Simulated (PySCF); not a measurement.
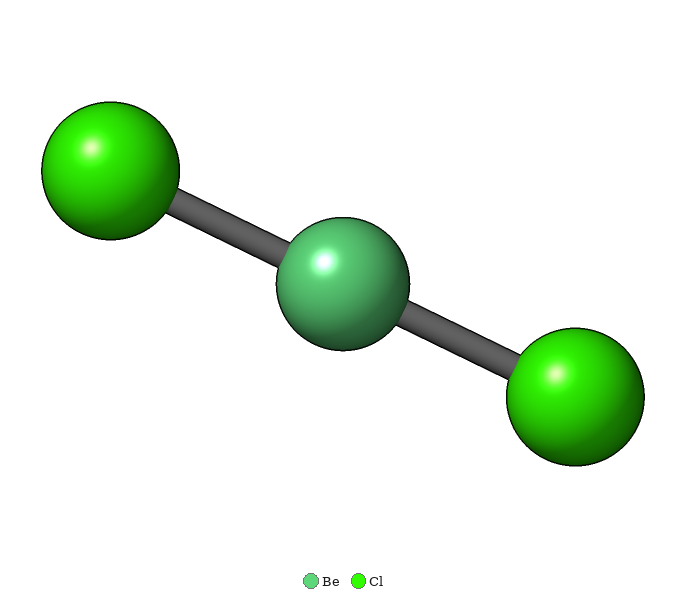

A ball-and-stick model of a molecule. Every bond is drawn as one stick, whatever its order.

Computed geometry: PBE0-D3(BJ)/def2-SVP optimisation. No frequency run is at hand to confirm it as a minimum.

Question: Which formula does it have?

Answer: BeCl₂, 3 atoms: 1 beryllium and 2 chlorine.

Question: Count the bonded pairs by element.

Answer: 2 Be–Cl.

The PBE0-D3(BJ)/def2-SVP geometry optimisation behind this (3 atoms in its input) needed 2.8 s of wall time on one thread (processor not recorded).
